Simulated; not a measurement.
**C6H12: single-point calculation**

C6H12 (trans-4-Methyl-2-pentene), computed with HF/6-31G*, RHF.

The geometry comes from this level: PBE0-D4/def2-TZVP.

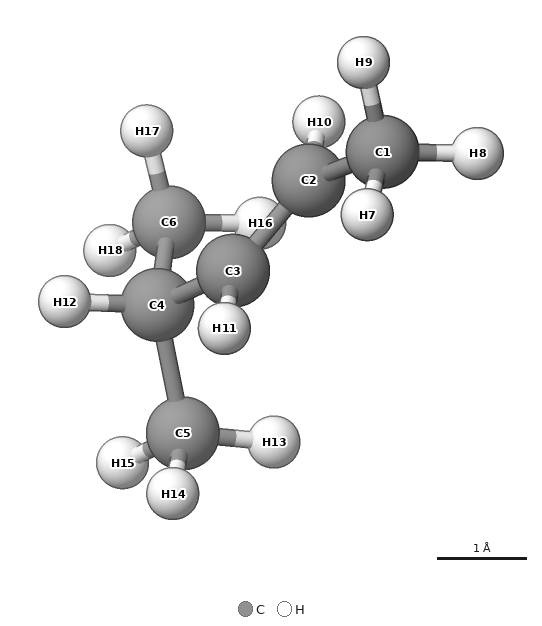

*The structure as given in the input (ball-and-stick view, seen at a tilt; atoms are numbered from 1 in the order of the input).*

Bond lengths as drawn: C–C 1.33 to 1.53 Å and C–H 1.09 to 1.10 Å.

## Results in brief

```json
{"quantity": "outcome", "value": "converged"}
{"quantity": "total energy", "value": "−234.176229 hartree"}
{"quantity": "basis functions", "value": "108"}
{"quantity": "SCF solution under orbital rotations", "value": "stable"}
{"quantity": "HOMO", "value": "−9.21 eV"}
{"quantity": "LUMO", "value": "5.26 eV"}
{"quantity": "hardware", "value": "1 thread of Intel Xeon (Granite Rapids), 32 GiB of memory available, shared host"}
{"quantity": "wall time", "value": "3.9 s"}
{"quantity": "peak memory", "value": "0.4 GiB"}
```

## Input
```yaml
crystal:
  periodic: [false, false, false]
  atoms:
    - {symbol: C, position_ang: [2.785440, 0.501100, 0.222770]}
    - {symbol: C, position_ang: [1.308970, 0.439220, 0.419050]}
    - {symbol: C, position_ang: [0.517780, -0.494560, -0.094780]}
    - {symbol: C, position_ang: [-0.970030, -0.603140, 0.053180]}
    - {symbol: C, position_ang: [-1.629650, -0.629450, -1.324850]}
    - {symbol: C, position_ang: [-1.585360, 0.474150, 0.929120]}
    - {symbol: H, position_ang: [3.139790, -0.320800, -0.402710]}
    - {symbol: H, position_ang: [3.082790, 1.442200, -0.251160]}
    - {symbol: H, position_ang: [3.314760, 0.453270, 1.180020]}
    - {symbol: H, position_ang: [0.874440, 1.225910, 1.031910]}
    - {symbol: H, position_ang: [0.973950, -1.272670, -0.708240]}
    - {symbol: H, position_ang: [-1.172020, -1.576050, 0.524800]}
    - {symbol: H, position_ang: [-1.479630, 0.324340, -1.838490]}
    - {symbol: H, position_ang: [-1.206980, -1.416970, -1.953750]}
    - {symbol: H, position_ang: [-2.705220, -0.805250, -1.241050]}
    - {symbol: H, position_ang: [-1.428260, 1.467260, 0.498050]}
    - {symbol: H, position_ang: [-1.157830, 0.471030, 1.934370]}
    - {symbol: H, position_ang: [-2.662960, 0.320400, 1.021780]}
basis:
  gaussian:
    orbitals: 6-31G_st_-spherical.json
output:
  orbitals: {seedname: orbitals}
hamiltonian:
  xc: hf
accuracy: high
```

Launch command:
```bash
dft run molecule.yaml --threads 1 --pin off --max-ram 3480MiB --events-out events.jsonl --progress --plain --runs-dir runs
```

## What the program printed
```
Functional definition: HF
  name "HF"
  exchange = exact_x
  correlation = 0
2820 factors; integrals over basis functions are off by at most 1.6e-8 eV
mean field evaluation 1: about -6368.9683 eV, gradient 3.2e1 eV
mean field evaluation 2: about -6368.9682 eV, gradient 3.2e1 eV
mean field evaluation 4: about -6372.2256 eV, gradient 3.3e0 eV
mean field evaluation 8: about -6372.2598 eV, gradient 7.3e-5 eV
mean field -6372.25980727 eV, -234.1762286442 hartree, gradient 9.2e-8 eV, S^2 0.000000; 0 other end points of the search recorded, 0 dependent functions left out
reference -6372.25980727 eV, -234.1762286442 hartree; 24, 24 occupied and 84, 84 virtual orbitals, 2820 factors
Total energy: -6372.25980727 eV, -234.1762286442 hartree
```

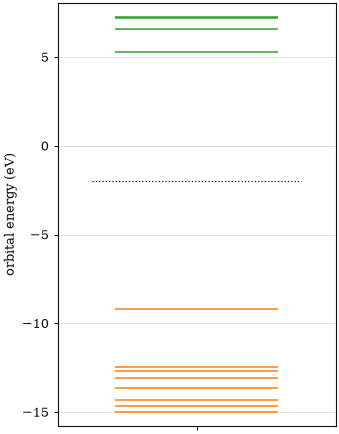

*Orbital energies near the frontier; the dotted line parts filled from empty levels, and levels within 0.02 eV of each other stand side by side.*

Highest filled −9.21 eV, lowest empty 5.26 eV, 14.47 eV apart.
